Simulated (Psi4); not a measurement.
Run report: C$_{2}$H$_{6}$B, property calculation

The run: property calculation of C$_{2}$H$_{6}$B, multiplicity 2, SMILES [BH]CC. Method and program: B3LYP/cc-pVTZ, UKS (Psi4 1.11).

The geometry comes from this level: PBE0-D4/def2-TZVP.

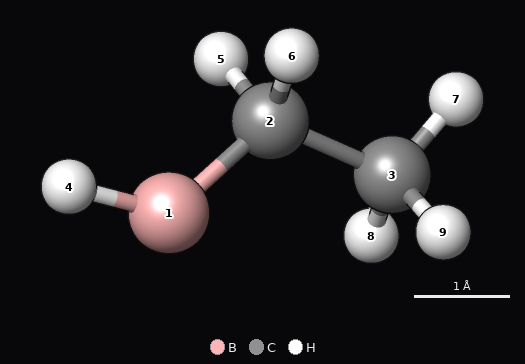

Figure 1. The input geometry (ball-and-stick view, seen at a tilt; atoms are numbered from 1 in the order of the input). Bond lengths as drawn: B–C 1.54 Å, B–H 1.20 Å, C–C 1.52 Å and C–H 1.09 to 1.10 Å.

### Key numbers

| quantity | value |
| --- | --- |
| outcome | converged |
| total energy | −104.624830 hartree |
| basis functions | 174 |
| ⟨S²⟩ | 0.752 |
| dipole moment | 1.15 D |
| hardware | 1 thread of AMD EPYC (Zen 3), 24 GiB of memory available, shared host |
| wall time | 72 s |
| peak memory | 1.1 GiB |

### Input (input.in)
```
memory 1600 MB

molecule system {
  0 2
  B     -1.415300     0.517300    -0.623600
  C      0.077500     0.346900    -0.300600
  C      0.504700    -0.731500     0.688600
  H     -1.915600     1.307200    -1.370300
  H      0.580700     0.211000    -1.273200
  H      0.428600     1.341200     0.024500
  H      1.588300    -0.746200     0.828800
  H      0.197300    -1.721000     0.344100
  H      0.042200    -0.571000     1.664600
  symmetry c1
}

set {
  basis                cc-pVTZ
  reference            uks
  puream               true
  scf_type             direct
  dft_radial_points    99
  dft_spherical_points 590
  ints_tolerance       1e-08
  maxiter              100
}

E, wfn = energy("b3lyp", return_wfn=True)
oeprop(wfn, "DIPOLE", "QUADRUPOLE", "MULLIKEN_CHARGES", "LOWDIN_CHARGES", title="B3LYP")
```

Run as:
```bash
psi4 input.in input.out -n 1
```

### Output
```
Psi4 1.11 release

   => Loading Basis Set <=

    Name: CC-PVTZ
    Role: ORBITAL
    Keyword: BASIS

         ---------------------------------------------------------
                                   SCF
                              UKS Reference
                        1 Threads,   1525 MiB Core
         ---------------------------------------------------------

  ==> Geometry <==

    Molecular point group: c1
    Full point group: C1

    Geometry (in Angstrom), charge = 0, multiplicity = 2:

       Center              X                  Y                   Z               Mass
    ------------   -----------------  -----------------  -----------------  -----------------
         B           -1.228571838713     0.495385810924    -0.575149574452    11.009305360000
         C            0.264228161287     0.324985810924    -0.252149574452    12.000000000000
         C            0.691428161287    -0.753414189076     0.737050425548    12.000000000000
         H           -1.728871838713     1.285285810924    -1.321849574452     1.007825032230
         H            0.767428161287     0.189085810924    -1.224749574452     1.007825032230
         H            0.615328161287     1.319285810924     0.072950425548     1.007825032230
         H            1.775028161287    -0.768114189076     0.877250425548     1.007825032230
         H            0.384028161287    -1.742914189076     0.392550425548     1.007825032230
         H            0.228928161287    -0.592914189076     1.713050425548     1.007825032230

  Running in c1 symmetry.

  Rotational constants: A =      1.36494  B =      0.29265  C =      0.26410 [cm^-1]
  Rotational constants: A =  40919.81819  B =   8773.41263  C =   7917.37755 [MHz]
  Nuclear repulsion =   63.154065235926765

  Charge       = 0
  Multiplicity = 2
  Electrons    = 23
  Nalpha       = 12
  Nbeta        = 11

  ==> Algorithm <==

  SCF Algorithm Type is DIRECT.
  DIIS enabled.
  MOM disabled.
  Fractional occupation disabled.
  Guess Type is SAD.
  Energy threshold   = 1.00e-06
  Density threshold  = 1.00e-06
  Integral threshold = 1.00e-08

  ==> Primary Basis <==

  Basis Set: CC-PVTZ
    Blend: CC-PVTZ
    Number of shells: 66
    Number of basis functions: 174
    Number of Cartesian functions: 195
    Spherical Harmonics?: true
    Max angular momentum: 3

  ==> DFT Potential <==

   => LibXC <=

    Version 7.1.2

   => Composite Functional: B3LYP <=

    B3LYP Hyb-GGA Exchange-Correlation Functional

    Deriv               =              1
    GGA                 =           TRUE
    Meta                =          FALSE

    Exchange Hybrid     =           TRUE
    MP2 Hybrid          =          FALSE

   => Exchange Functionals <=

    0.0800   Slater exchange
    0.7200         Becke 88

   => Exact (HF) Exchange <=

    0.2000               HF

   => Correlation Functionals <=

    0.1900   Vosko, Wilk & Nusair (VWN5_RPA)
    0.8100   Lee, Yang & Parr

   => LibXC Density Thresholds  <==

    XC_HYB_GGA_XC_B3LYP:  1.00E-15

   => Molecular Quadrature <=

    Radial Scheme          =       TREUTLER
    Pruning Scheme         =           NONE
    Nuclear Scheme         =       TREUTLER

    Blocking Scheme        =         OCTREE
    BS radius alpha        =              1
    Pruning alpha          =              1
    Radial Points          =             99
    Spherical Points       =            590
    Total Points           =         499230
    Total Blocks           =           3553
    Max Points             =            256
    Max Functions          =            174
    Weights Tolerance      =       1.00E-15

   => Loading Basis Set <=

    Name: (CC-PVTZ AUX)
    Role: JKFIT
    Keyword: DF_BASIS_SCF

  Starting with a DF guess...

  ==> Integral Setup <==

  DFHelper Memory: AOs need 0.099 GiB; user supplied 0.099 GiB.
  SCF_SUBTYPE=INCORE selected. In-core MEM_DF algorithm will be used.
  Using in-core AOs.

  ==> MemDFJK: Density-Fitted J/K Matrices <==

    J tasked:                   Yes
    K tasked:                   Yes
    wK tasked:                   No
    Memory [MiB]:               101
    Algorithm:                 Core
    Schwarz Cutoff:           1E-08
    Mask sparsity (%):       3.0255
    Fitting Condition:        1E-10

   => Auxiliary Basis Set <=

  Basis Set: (CC-PVTZ AUX)
    Blend: CC-PVTZ-JKFIT
    Number of shells: 135
    Number of basis functions: 417
    Number of Cartesian functions: 498
    Spherical Harmonics?: true
    Max angular momentum: 4

  Cached 33.4% of DFT collocation blocks in 0.712 [GiB].

  Minimum eigenvalue in the overlap matrix is 9.1682632691E-04.
  Reciprocal condition number of the overlap matrix is 1.1583490747E-04.
    Using symmetric orthogonalization.

  ==> Pre-Iterations <==

  SCF Guess: Superposition of Atomic Densities via on-the-fly atomic UHF (no occupation information).

   -------------------------
    Irrep   Nso     Nmo
   -------------------------
     A        174     174
   -------------------------
    Total     174     174
   -------------------------

  ==> Iterations <==

                           Total Energy        Delta E     RMS |[F,P]|

   @DF-UKS iter SAD:  -103.95472160448318   -1.03955e+02   0.00000e+00
   @DF-UKS iter   1:  -104.21772954197648   -2.63008e-01   5.12610e-03 ADIIS/DIIS
   @DF-UKS iter   2:  -103.92085395213925    2.96876e-01   6.34191e-03 ADIIS/DIIS
   @DF-UKS iter   3:  -104.62117273118004   -7.00319e-01   4.55490e-04 ADIIS/DIIS
   @DF-UKS iter   4:  -104.62439277733597   -3.22005e-03   1.58465e-04 ADIIS/DIIS
   @DF-UKS iter   5:  -104.62482460530732   -4.31828e-04   4.20217e-05 DIIS
   @DF-UKS iter   6:  -104.62485384449124   -2.92392e-05   9.14311e-06 DIIS
   @DF-UKS iter   7:  -104.62485511344289   -1.26895e-06   3.67618e-06 DIIS
   @DF-UKS iter   8:  -104.62485532902656   -2.15584e-07   8.94618e-07 DIIS

  DF guess converged.

  ==> DirectJK: Integral-Direct J/K Matrices <==

    J tasked:                  Yes
    K tasked:                  Yes
    wK tasked:                  No
    Integrals threads:           1
    Screening Type:           CSAM
    Screening Cutoff:        1E-08
    Incremental Fock:           No

   @UKS iter   9:  -104.62482962714411   -1.04625e+02   2.20012e-06 DIIS
   @UKS iter  10:  -104.62482966751004   -4.03659e-08   1.49480e-07 DIIS
  Energy and wave function converged.

  ==> Post-Iterations <==

   Electrons on quadrature grid:
      Nalpha   =   11.9999999693 ; deviation = -3.066e-08
      Nbeta    =   10.9999999447 ; deviation = -5.533e-08
      Ntotal   =   22.9999999140 ; deviation = -8.599e-08

   @Spin Contamination Metric:   1.588905089E-03
   @S^2 Expected:                7.500000000E-01
   @S^2 Observed:                7.515889051E-01
   @S   Expected:                5.000000000E-01
   @S   Observed:                5.000000000E-01

    Orbital Energies [Eh]
    ---------------------

    Alpha Occupied:

       1A    -10.169296     2A    -10.167040     3A     -6.772404
       4A     -0.767949     5A     -0.636238     6A     -0.474513
       7A     -0.450160     8A     -0.427535     9A     -0.377361
      10A     -0.357676    11A     -0.334510    12A     -0.189620

    Alpha Virtual:

      13A     -0.061221    14A      0.041007    15A      0.075084
      16A      0.083381    17A      0.101995    18A      0.127633
      19A      0.129097    20A      0.160541    21A      0.162571
      22A      0.214051    23A      0.228057    24A      0.242684
      25A      0.255897    26A      0.256764    27A      0.284145
      28A      0.326619    29A      0.358906    30A      0.400205
      31A      0.402398    32A      0.428112    33A      0.442093
      34A      0.453625    35A      0.467887    36A      0.471605
      37A      0.473766    38A      0.485707    39A      0.515441
      40A      0.523211    41A      0.622957    42A      0.667908
      43A      0.708356    44A      0.744804    45A      0.749240
      46A      0.806694    47A      0.826233    48A      0.888265
      49A      0.934906    50A      0.941823    51A      0.993532
      52A      0.995007    53A      1.022196    54A      1.062702
      55A      1.066011    56A      1.078184    57A      1.108485
      58A      1.129665    59A      1.134693    60A      1.174545
      61A      1.194165    62A      1.222214    63A      1.264796
      64A      1.278353    65A      1.323496    66A      1.328192
      67A      1.335772    68A      1.369319    69A      1.430079
      70A      1.430393    71A      1.492868    72A      1.498557
      73A      1.539771    74A      1.559827    75A      1.657308
      76A      1.759812    77A      1.807799    78A      1.837163
      79A      1.882649    80A      1.914013    81A      1.950788
      82A      1.987732    83A      2.020173    84A      2.057611
      85A      2.108239    86A      2.157989    87A      2.305105
      88A      2.319477    89A      2.371556    90A      2.413826
      91A      2.444041    92A      2.491756    93A      2.498452
      94A      2.616142    95A      2.647507    96A      2.668671
      97A      2.753902    98A      2.793342    99A      2.825399
     100A      2.829818   101A      2.883906   102A      2.952901
     103A      2.984567   104A      3.014478   105A      3.026072
     106A      3.047329   107A      3.104759   108A      3.109300
     109A      3.142344   110A      3.209526   111A      3.229534
     112A      3.263255   113A      3.279399   114A      3.332212
     115A      3.348279   116A      3.425508   117A      3.438779
     118A      3.459852   119A      3.496934   120A      3.518280
     121A      3.528391   122A      3.594785   123A      3.603128
     124A      3.625510   125A      3.633424   126A      3.732687
     127A      3.757387   128A      3.805964   129A      3.818356
     130A      3.818450   131A      3.857184   132A      3.883550
     133A      3.936325   134A      3.981799   135A      4.014331
     136A      4.048792   137A      4.065170   138A      4.093384
     139A      4.118219   140A      4.155929   141A      4.189604
     142A      4.195124   143A      4.238297   144A      4.268755
     145A      4.356894   146A      4.358537   147A      4.388479
     148A      4.389844   149A      4.533382   150A      4.576080
     151A      4.603946   152A      4.708473   153A      4.794131
     154A      4.826726   155A      4.854240   156A      4.885593
     157A      4.922135   158A      4.937919   159A      4.994077
     160A      5.094973   161A      5.220595   162A      5.245750
     163A      5.312185   164A      5.346949   165A      5.355116
     166A      5.373739   167A      5.461818   168A      5.470853
     169A      5.880332   170A      5.886768   171A      5.921197
     172A      7.776582   173A     12.179915   174A     13.291045

    Beta Occupied:

       1A    -10.168855     2A    -10.166469     3A     -6.762276
       4A     -0.765294     5A     -0.632840     6A     -0.458041
       7A     -0.449301     8A     -0.422240     9A     -0.371698
      10A     -0.356840    11A     -0.328305

    Beta Virtual:

      12A     -0.053684    13A     -0.044604    14A      0.044725
      15A      0.076710    16A      0.083852    17A      0.102834
      18A      0.128430    19A      0.130622    20A      0.168631
      21A      0.181575    22A      0.217762    23A      0.235006
      24A      0.249721    25A      0.257725    26A      0.267463
      27A      0.300352    28A      0.327652    29A      0.370344
      30A      0.405760    31A      0.412920    32A      0.436001
      33A      0.454122    34A      0.456639    35A      0.471192
      36A      0.475615    37A      0.479398    38A      0.494998
      39A      0.526778    40A      0.531544    41A      0.627224
      42A      0.673702    43A      0.713808    44A      0.746876
      45A      0.759323    46A      0.812594    47A      0.831902
      48A      0.888928    49A      0.945367    50A      0.947956
      51A      0.995038    52A      1.006151    53A      1.028235
      54A      1.063506    55A      1.071625    56A      1.080392
      57A      1.111462    58A      1.135538    59A      1.140083
      60A      1.180986    61A      1.210073    62A      1.226516
      63A      1.271247    64A      1.279218    65A      1.326083
      66A      1.331365    67A      1.345168    68A      1.375297
      69A      1.436050    70A      1.436239    71A      1.502707
      72A      1.506840    73A      1.550032    74A      1.568089
      75A      1.664516    76A      1.795652    77A      1.841948
      78A      1.894080    79A      1.912566    80A      1.934979
      81A      1.972536    82A      2.022792    83A      2.027847
      84A      2.074287    85A      2.117353    86A      2.187162
      87A      2.308266    88A      2.325605    89A      2.375736
      90A      2.418531    91A      2.456156    92A      2.496961
      93A      2.502744    94A      2.619287    95A      2.652888
      96A      2.671742    97A      2.755848    98A      2.793938
      99A      2.830416   100A      2.831814   101A      2.884860
     102A      2.955551   103A      2.985102   104A      3.016271
     105A      3.027767   106A      3.048459   107A      3.109809
     108A      3.111091   109A      3.143834   110A      3.211422
     111A      3.230942   112A      3.273480   113A      3.282551
     114A      3.332237   115A      3.351708   116A      3.430799
     117A      3.439347   118A      3.462638   119A      3.498310
     120A      3.519645   121A      3.536751   122A      3.599628
     123A      3.607512   124A      3.629697   125A      3.636746
     126A      3.736698   127A      3.759821   128A      3.807861
     129A      3.819869   130A      3.821795   131A      3.861241
     132A      3.885668   133A      3.938133   134A      3.983052
     135A      4.015690   136A      4.050773   137A      4.068541
     138A      4.097747   139A      4.118393   140A      4.160014
     141A      4.193064   142A      4.197486   143A      4.240095
     144A      4.270486   145A      4.358406   146A      4.360896
     147A      4.393633   148A      4.394744   149A      4.538722
     150A      4.581789   151A      4.614153   152A      4.709896
     153A      4.795783   154A      4.827154   155A      4.859374
     156A      4.889223   157A      4.923443   158A      4.941860
     159A      4.996005   160A      5.096752   161A      5.221735
     162A      5.247111   163A      5.313224   164A      5.347094
     165A      5.356323   166A      5.374136   167A      5.462716
     168A      5.472041   169A      5.880510   170A      5.887137
     171A      5.922264   172A      7.790557   173A     12.181841
     174A     13.291686

    Final Occupation by Irrep:
              A
    DOCC [    11 ]
    SOCC [     1 ]
    NA   [    12 ]
    NB   [    11 ]

  @UKS Final Energy:  -104.62482966751004

   => Energetics <=

    Nuclear Repulsion Energy =             63.1540652359267654
    One-Electron Energy =                -263.5769304788767613
    Two-Electron Energy =                 109.6542164087850466
    DFT Exchange-Correlation Energy =     -13.8561808333450891
    Empirical Dispersion Energy =           0.0000000000000000
    VV10 Nonlocal Energy =                  0.0000000000000000
    Total Energy =                       -104.6248296675100420

  UHF NO Occupations:
  HONO-2 :   10  A 1.9998953
  HONO-1 :   11  A 1.9994164
  HONO-0 :   12  A 1.0000000
  LUNO+0 :   13  A 0.0005836
  LUNO+1 :   14  A 0.0001047
  LUNO+2 :   15  A 0.0000559
  LUNO+3 :   16  A 0.0000447

Computation Completed

Properties will be evaluated at   0.000000,   0.000000,   0.000000 [a0]

Properties computed using the SCF density matrix

 Multipole Moments:

 ------------------------------------------------------------------------------------
     Multipole            Electronic (a.u.)      Nuclear  (a.u.)        Total (a.u.)
 ------------------------------------------------------------------------------------

 L = 1.  Multiply by 2.5417464519 to convert [e a0] to [Debye]
 Dipole X            :         -2.6487789            3.0858239            0.4370451
 Dipole Y            :          0.8704054           -0.7633102            0.1070953
 Dipole Z            :         -1.0680387            1.0258563           -0.0421824
 Magnitude           :                                                    0.4519482

 ------------------------------------------------------------------------------------

	total time  =         70 seconds =       1.17 minutes

Properties will be evaluated at   0.000000,   0.000000,   0.000000 [a0]

Properties computed using the B3LYP density matrix

 Multipole Moments:

 ------------------------------------------------------------------------------------
     Multipole            Electronic (a.u.)      Nuclear  (a.u.)        Total (a.u.)
 ------------------------------------------------------------------------------------

 L = 1.  Multiply by 2.5417464519 to convert [e a0] to [Debye]
 Dipole X            :         -2.6487789            3.0858239            0.4370451
 Dipole Y            :          0.8704054           -0.7633102            0.1070953
 Dipole Z            :         -1.0680387            1.0258563           -0.0421824
 Magnitude           :                                                    0.4519482

 L = 2.  Multiply by 1.3450342976 to convert [e a0^2] to [Debye ang]
 Quadrupole XX       :        -82.6205155           64.7843427          -17.8361728
 Quadrupole XY       :         32.4336015          -32.4507366           -0.0171351
 Quadrupole XZ       :        -34.9147543           34.5727893           -0.3419650
 Quadrupole YY       :        -60.8693577           45.2598629          -15.6094948
 Quadrupole YZ       :         34.4901853          -33.7683365            0.7218488
 Quadrupole ZZ       :        -59.7496911           44.3017271          -15.4479640
 Traceless XX        :        -14.8739941           13.3356985           -1.5382956
 Traceless YY        :          6.8771638           -6.1887813            0.6883824
 Traceless ZZ        :          7.9968303           -7.1469172            0.8499132

 ------------------------------------------------------------------------------------
  Mulliken Charges: (a.u.)
   Center  Symbol    Alpha    Beta     Spin     Total
       1     B     2.99516  2.07281  0.92235 -0.06796
       2     C     3.08552  3.08322  0.00230 -0.16874
       3     C     3.13960  3.13639  0.00321 -0.27598
       4     H     0.49635  0.46872  0.02763  0.03493
       5     H     0.46086  0.44387  0.01699  0.09526
       6     H     0.46084  0.44388  0.01696  0.09527
       7     H     0.45374  0.45134  0.00240  0.09493
       8     H     0.45397  0.44989  0.00407  0.09614
       9     H     0.45396  0.44989  0.00408  0.09615

   Total alpha = 12.00000, Total beta = 11.00000, Total charge = -0.00000

  Lowdin Charges: (a.u.)
   Center  Symbol    Alpha    Beta     Spin     Total
       1     B     2.92728  2.09512  0.83215 -0.02240
       2     C     3.01695  2.94810  0.06885  0.03495
       3     C     2.95230  2.93876  0.01354  0.10894
       4     H     0.55749  0.51132  0.04617 -0.06881
       5     H     0.50136  0.48613  0.01523  0.01251
       6     H     0.50134  0.48613  0.01521  0.01253
       7     H     0.51622  0.51439  0.00183 -0.03061
       8     H     0.51353  0.51002  0.00351 -0.02354
       9     H     0.51353  0.51002  0.00351 -0.02355

  Total alpha = 12.00000, Total beta = 11.00000, Total charge = -0.00000

    Psi4 run time: 0:01:10.58
```

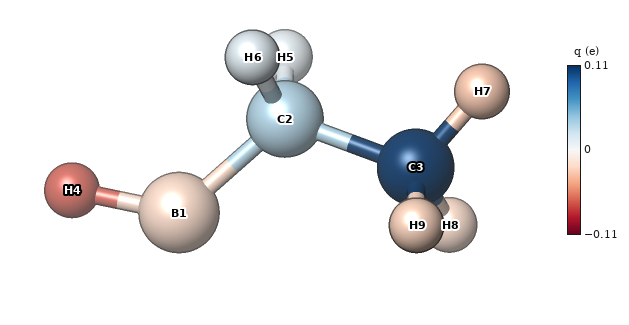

Figure 2. Löwdin charges, as the colour of each atom (ball-and-stick view, seen at a tilt; atoms are numbered from 1 in the order of the input). By element: B −0.02, C +0.03 to +0.11 and H −0.07 to +0.01 e.
